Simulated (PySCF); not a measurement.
**One shape, several levels: C3H8GaO− (SMILES C=[CH][GaH2-][O]C)**

Aim: a comparison of 6 runs (HF/3-21G, HF/cc-pVDZ, HF/6-31G**, HF/def2-SVP, B3LYP/6-31G*, PBE0/def2-TZVP) of C3H8GaO−. 

The calculation is run with PySCF 2.14.0.

## Step 1: The structure to begin with

The species is C3H8GaO− (13 atoms), meant as a singlet with charge -1. As SMILES, `C=[CH][GaH2-][O]C`. The shape comes from GFN2-xTB, which is rough for such elements, and wasn't checked as a minimum. This is one conformer, not always the lowest.

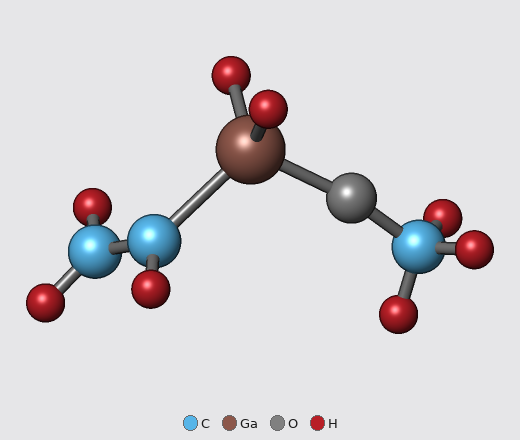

The structure, seen from a chosen angle (carbon blue, gallium brown, oxygen grey, hydrogen red).

## Step 2: Energy and forces at HF/3-21G (run 1)

Contents of calc.py:

```python
from pyscf import gto, scf

molecule = gto.M(
    atom='''
C     -3.870084     1.834395     2.391845
C     -2.058705     0.106581     2.574053
Ga     1.601448     0.650859     1.503542
O      2.186791    -0.843423    -1.424381
C      2.102509    -1.813891    -3.840245
H     -5.846718     1.499592     2.877165
H     -3.450678     3.736423     1.755556
H     -2.686567    -1.756330     3.250159
H      2.230500     3.541876     1.197633
H      3.530178    -0.655300     3.346422
H      3.430439    -3.408329    -4.043730
H      0.205281    -2.512920    -4.332556
H      2.625642    -0.379551    -5.255461
''',
    max_memory=1860,
    verbose=4,
    basis='3-21g',
    charge=-1,
    unit='bohr',
)

myscf = scf.RHF(molecule)
myscf.conv_tol = 1e-10
myscf.kernel()
if not myscf.converged:
    myscf = myscf.newton().run(myscf.mo_coeff, myscf.mo_occ)

etot = myscf.e_tot
print(f'total energy: {etot:.8f} hartree')
grad = myscf.nuc_grad_method().kernel()
myscf.analyze()
```

Started as:

```console
OMP_NUM_THREADS=1 python calc.py
```

What it wrote:

```text
PySCF version 2.14.0

[... 85 lines left out ...]
One-electron Energy =                -3629.121360792455562
[... 8 lines left out ...]
MO #4   energy= -42.006145338019   occ= 2
[... 6 lines left out ...]
MO #11  energy= -4.19243114268105  occ= 2
[... 6 lines left out ...]
MO #18  energy= -0.871557134024821 occ= 2
[... 6 lines left out ...]
MO #25  energy= -0.435642543866843 occ= 2
[... 6 lines left out ...]
MO #32  energy= -0.176675360428682 occ= 2
[... 6 lines left out ...]
MO #39  energy= 0.45003608760402   occ= 0
[... 6 lines left out ...]
MO #46  energy= 0.599045482948798  occ= 0
[... 6 lines left out ...]
MO #53  energy= 1.15425712641945   occ= 0
[... 6 lines left out ...]
MO #60  energy= 1.46459213455971   occ= 0
[... 6 lines left out ...]
MO #67  energy= 1.80183153706359   occ= 0
[... 6 lines left out ...]
MO #74  energy= 3.54854569427775   occ= 0
[... 55 lines left out ...]
pop of  4 C 2py           1.03891
pop of  4 C 2pz           0.86690
pop of  4 C 3px           0.00537
pop of  4 C 3py           0.00523
pop of  4 C 3pz           0.00581
pop of  5 H 1s            0.94630
pop of  5 H 2s            0.00742
pop of  6 H 1s            0.92565
pop of  6 H 2s            0.00854
pop of  7 H 1s            0.94107
pop of  7 H 2s            0.00701
pop of  8 H 1s            1.23764
pop of  8 H 2s            0.00383
pop of  9 H 1s            1.23858
pop of  9 H 2s            0.00345
pop of  10 H 1s           0.95489
pop of  10 H 2s           0.00760
pop of  11 H 1s           0.95634
pop of  11 H 2s           0.00772
pop of  12 H 1s           0.95624
pop of  12 H 2s           0.00771
 ** Mulliken atomic charges  **
charge of    0C =     -0.25470
charge of    1C =     -0.32432
charge of    2Ga =      0.42062
charge of    3O =     -0.65218
charge of    4C =      0.02055
charge of    5H =      0.04628
charge of    6H =      0.06581
charge of    7H =      0.05192
charge of    8H =     -0.24147
charge of    9H =     -0.24203
charge of   10H =      0.03752
charge of   11H =      0.03594
charge of   12H =      0.03605

WARN: System has nonzero charge -1; the dipole moment is origin-dependent.
Location of origin: [0. 0. 0.]

Dipole moment(X, Y, Z, Debye): -3.61396, -1.62542, -3.31211
```

Wall time 8.1 s (1 thread of Intel Xeon at 2.70GHz, shared host); peak memory 0.15 GiB.

## Step 3: Energy and gradient at HF/cc-pVDZ (run 2)

Contents of input.py:

```python
from pyscf import gto

system = gto.M(
    atom='''
C       -2.047960       0.970720       1.265710
C       -1.089420       0.056400       1.362130
Ga       0.847450       0.344420       0.795640
O        1.157200      -0.446320      -0.753750
C        1.112600      -0.959870      -2.032170
H       -3.093950       0.793550       1.522530
H       -1.826020       1.977230       0.929000
H       -1.421670      -0.929410       1.719910
H        1.180330       1.874280       0.633760
H        1.868090      -0.346770       1.770850
H        1.815310      -1.803610      -2.139850
H        0.108630      -1.329780      -2.292690
H        1.389430      -0.200850      -2.781070
''',
    max_memory=1860,
    verbose=4,
    basis='cc-pvdz',
    charge=-1,
)

myscf = system.RHF()
myscf.conv_tol = 1e-10
myscf.kernel()
if not myscf.converged:
    myscf = myscf.newton().run(myscf.mo_coeff, myscf.mo_occ)

e_tot = myscf.e_tot
print('Final energy', e_tot)
grad = myscf.nuc_grad_method().kernel()
myscf.analyze()
```

Started as:

```console
OMP_NUM_THREADS=1 python input.py
```

What it wrote:

```text
PySCF version 2.14.0

[... 93 lines left out ...]
MO #3   energy= -42.2964361533828  occ= 2
[... 11 lines left out ...]
MO #15  energy= -0.974864919050699 occ= 2
[... 11 lines left out ...]
MO #27  energy= -0.37641545948298  occ= 2
[... 11 lines left out ...]
MO #39  energy= 0.374567932388777  occ= 0
[... 11 lines left out ...]
MO #51  energy= 0.713094329155224  occ= 0
[... 11 lines left out ...]
MO #63  energy= 1.0177211161786    occ= 0
[... 11 lines left out ...]
MO #75  energy= 1.36877948729277   occ= 0
[... 11 lines left out ...]
MO #87  energy= 1.92611141605154   occ= 0
[... 11 lines left out ...]
MO #99  energy= 2.20052738442494   occ= 0
[... 11 lines left out ...]
MO #111 energy= 2.64762563336403   occ= 0
[... 11 lines left out ...]
MO #123 energy= 3.84182012683298   occ= 0
[... 104 lines left out ...]
pop of  8 H 2pz           0.00010
pop of  9 H 1s            1.23257
pop of  9 H 2s            0.00298
pop of  9 H 2px           0.00086
pop of  9 H 2py           0.00044
pop of  9 H 2pz           0.00054
pop of  10 H 1s           0.95538
pop of  10 H 2s           0.00664
pop of  10 H 2px          0.00093
pop of  10 H 2py          0.00107
pop of  10 H 2pz          0.00015
pop of  11 H 1s           0.95634
pop of  11 H 2s           0.00682
pop of  11 H 2px          0.00179
pop of  11 H 2py          0.00024
pop of  11 H 2pz          0.00015
pop of  12 H 1s           0.95643
pop of  12 H 2s           0.00675
pop of  12 H 2px          0.00022
pop of  12 H 2py          0.00128
pop of  12 H 2pz          0.00067
 ** Mulliken atomic charges  **
charge of    0C =     -0.24896
charge of    1C =     -0.29677
charge of    2Ga =      0.42414
charge of    3O =     -0.71336
charge of    4C =      0.05277
charge of    5H =      0.04179
charge of    6H =      0.06238
charge of    7H =      0.04712
charge of    8H =     -0.23688
charge of    9H =     -0.23739
charge of   10H =      0.03584
charge of   11H =      0.03466
charge of   12H =      0.03465

WARN: System has nonzero charge -1; the dipole moment is origin-dependent.
Location of origin: [0. 0. 0.]

Dipole moment(X, Y, Z, Debye): -3.40991, -1.56918, -3.13176
```

It took 43 s on 1 thread of Intel Xeon at 2.70GHz, shared host; peak memory 0.34 GiB.

## Step 4: Energy and gradient at HF/6-31G(d,p) (spherical functions) (run 3)

Contents of calc.py:

```python
from pyscf import gto

mol = gto.M(
    atom='''
C       -2.047960       0.970720       1.265710
C       -1.089420       0.056400       1.362130
Ga       0.847450       0.344420       0.795640
O        1.157200      -0.446320      -0.753750
C        1.112600      -0.959870      -2.032170
H       -3.093950       0.793550       1.522530
H       -1.826020       1.977230       0.929000
H       -1.421670      -0.929410       1.719910
H        1.180330       1.874280       0.633760
H        1.868090      -0.346770       1.770850
H        1.815310      -1.803610      -2.139850
H        0.108630      -1.329780      -2.292690
H        1.389430      -0.200850      -2.781070
''',
    basis='6-31g**',
    verbose=3,
    charge=-1,
    max_memory=1860,
)

mf = mol.RHF()
mf.conv_tol = 1e-10
mf.kernel()
if not mf.converged:
    mf = mf.newton().run(mf.mo_coeff, mf.mo_occ)

e_final = mf.e_tot
print('E = %.10f Eh' % e_final)
grad = mf.nuc_grad_method().kernel()
dip = mf.dip_moment()
pop, q = mf.mulliken_pop()
```

Started as:

```console
OMP_NUM_THREADS=1 python calc.py
```

What it wrote:

```text
converged SCF energy = -2116.05939905296
E = -2116.0593990530 Eh
--------------- RHF gradients ---------------
         x                y                z
0 C     0.0031901205    -0.0024649351    -0.0023598755
1 C     0.0064037886     0.0071254998    -0.0006034497
2 Ga     0.0111255035    -0.0101459611    -0.0233512189
[... 9 lines of this table left out ...]
12 H     0.0012817251     0.0043842467    -0.0003864160
----------------------------------------------

WARN: System has nonzero charge -1; the dipole moment is origin-dependent.
Location of origin: [0. 0. 0.]

Dipole moment(X, Y, Z, Debye): -3.41831, -1.53823, -3.11052
[... 103 lines left out ...]
pop of  7 H 2pz           0.00275
pop of  8 H 1s            0.48266
pop of  8 H 2s            0.73963
pop of  8 H 2px           0.00055
pop of  8 H 2py           0.00376
pop of  8 H 2pz           0.00034
pop of  9 H 1s            0.48451
pop of  9 H 2s            0.73736
pop of  9 H 2px           0.00198
pop of  9 H 2py           0.00110
pop of  9 H 2pz           0.00158
pop of  10 H 1s           0.54688
pop of  10 H 2s           0.41286
pop of  10 H 2px          0.00481
pop of  10 H 2py          0.00588
pop of  10 H 2pz          0.00109
pop of  11 H 1s           0.54720
pop of  11 H 2s           0.41076
pop of  11 H 2px          0.00782
pop of  11 H 2py          0.00262
pop of  11 H 2pz          0.00149
pop of  12 H 1s           0.54729
pop of  12 H 2s           0.41212
pop of  12 H 2px          0.00242
pop of  12 H 2py          0.00518
pop of  12 H 2pz          0.00426
 ** Mulliken atomic charges  **
charge of    0C =     -0.29422
charge of    1C =     -0.22832
charge of    2Ga =      0.47629
charge of    3O =     -0.88445
charge of    4C =      0.12638
charge of    5H =      0.03969
charge of    6H =      0.08324
charge of    7H =      0.04753
charge of    8H =     -0.22694
charge of    9H =     -0.22652
charge of   10H =      0.02848
charge of   11H =      0.03011
charge of   12H =      0.02873
```

It took 44 s on 1 thread of Intel Xeon at 2.70GHz, shared host; peak memory 0.38 GiB.

Runs 4 to 5 aren't shown in full; the table further down has their settings and results.

## Step 5: Energy and gradient at PBE0/def2-TZVP (run 6)

Contents of mol.xyz:

```xyz
13

C     -2.047960     0.970720     1.265710
C     -1.089420     0.056400     1.362130
Ga     0.847450     0.344420     0.795640
O      1.157200    -0.446320    -0.753750
C      1.112600    -0.959870    -2.032170
H     -3.093950     0.793550     1.522530
H     -1.826020     1.977230     0.929000
H     -1.421670    -0.929410     1.719910
H      1.180330     1.874280     0.633760
H      1.868090    -0.346770     1.770850
H      1.815310    -1.803610    -2.139850
H      0.108630    -1.329780    -2.292690
H      1.389430    -0.200850    -2.781070
```

Contents of job.py:

```python
# C=[CH][GaH2-][O]C
from pyscf import gto, dft

molecule = gto.M(
    atom='mol.xyz',
    basis='def2-tzvp',
    verbose=4,
    charge=-1,
    max_memory=1860,
)

mf = dft.RKS(molecule, xc='pbe0')
mf.conv_tol = 1e-10
mf.grids.level = 5
mf.kernel()
if not mf.converged:
    mf = mf.newton().run(mf.mo_coeff, mf.mo_occ)

etot = mf.e_tot
print(f'total energy: {etot:.8f} hartree')
grad = mf.nuc_grad_method().kernel()
mf.analyze()
```

Started as:

```console
OMP_NUM_THREADS=1 python job.py
```

What it wrote:

```text
PySCF version 2.14.0

[... 104 lines left out ...]
DFT Exchange-Correlation Energy =     -102.709151001343784
[... 21 lines left out ...]
MO #20  energy= -0.598199186874901 occ= 2
[... 19 lines left out ...]
MO #40  energy= 0.260701695507797  occ= 0
[... 19 lines left out ...]
MO #60  energy= 0.536329683578956  occ= 0
[... 19 lines left out ...]
MO #80  energy= 0.942659748060519  occ= 0
[... 19 lines left out ...]
MO #100 energy= 1.35822893493385   occ= 0
[... 19 lines left out ...]
MO #120 energy= 1.96303036399428   occ= 0
[... 19 lines left out ...]
MO #140 energy= 2.53401266486156   occ= 0
[... 19 lines left out ...]
MO #160 energy= 3.04155142041159   occ= 0
[... 19 lines left out ...]
MO #180 energy= 3.6257781504732    occ= 0
[... 19 lines left out ...]
MO #200 energy= 4.79051510497848   occ= 0
[... 19 lines left out ...]
MO #220 energy= 44.2944001082027   occ= 0
[... 201 lines left out ...]
pop of  9 H 2px           0.00066
pop of  9 H 2py           0.00036
pop of  9 H 2pz           0.00047
pop of  10 H 1s           0.92497
pop of  10 H 2s           0.00378
pop of  10 H 3s           0.00230
pop of  10 H 2px          0.00051
pop of  10 H 2py          0.00051
pop of  10 H 2pz          0.00026
pop of  11 H 1s           0.92601
pop of  11 H 2s           0.00412
pop of  11 H 3s           0.00237
pop of  11 H 2px          0.00092
pop of  11 H 2py          0.00017
pop of  11 H 2pz          0.00023
pop of  12 H 1s           0.92676
pop of  12 H 2s           0.00403
pop of  12 H 3s           0.00236
pop of  12 H 2px          0.00019
pop of  12 H 2py          0.00080
pop of  12 H 2pz          0.00033
 ** Mulliken atomic charges  **
charge of    0C =     -0.29946
charge of    1C =     -0.30609
charge of    2Ga =      0.24479
charge of    3O =     -0.63354
charge of    4C =     -0.09051
charge of    5H =      0.07231
charge of    6H =      0.09219
charge of    7H =      0.07977
charge of    8H =     -0.17991
charge of    9H =     -0.17893
charge of   10H =      0.06767
charge of   11H =      0.06618
charge of   12H =      0.06554

WARN: System has nonzero charge -1; the dipole moment is origin-dependent.
Location of origin: [0. 0. 0.]

Dipole moment(X, Y, Z, Debye): -3.27325, -1.49885, -2.96740
```

Wall time 8.8 min (1 thread of Intel Xeon at 2.70GHz, shared host); peak memory 1.8 GiB.

## Step 6: Overview of the runs

```csv
run,level,Cartesian functions,integration grid,energy (Eh),HOMO energy (eV),LUMO energy (eV),HOMO–LUMO gap (eV),wall time
1,HF/3-21G,no,–,-2105.897025,-4.49,8.71,13.20,8.1 s
2,HF/cc-pVDZ,no,–,-2116.323352,-4.78,8.49,13.27,43 s
3,HF/6-31G** (spherical functions),no,–,-2116.059399,-4.71,8.09,12.79,44 s
4,HF/def2-SVP,no,–,-2115.956297,-4.80,8.46,13.26,47 s
5,B3LYP/6-31G* (Cartesian functions),yes,5,-2118.971885,-1.03,4.89,5.93,1.8 min
6,PBE0/def2-TZVP,no,5,-2118.796812,-1.65,4.51,6.16,8.8 min
```

## Step 7: Results

| quantity | value |
| --- | --- |
| run 6: total energy | -2118.79681 Eh |
| run 6: HOMO energy | -1.65 eV |
| run 6: LUMO energy | 4.51 eV |
| run 6: HOMO–LUMO gap (to an unbound level, set by the basis) | 6.16 eV |
| run 6: largest force on an atom | 2.916 eV/Å |

The HOMO–LUMO gap runs from 5.93 eV (B3LYP/6-31G*) to 13.27 eV (HF/cc-pVDZ). The two ends differ in method and basis. The empty levels of an anion lie above zero and hang on the basis. Totals of different functionals can't be ranked against each other. All runs together took 13 min, the longest 8.8 min.
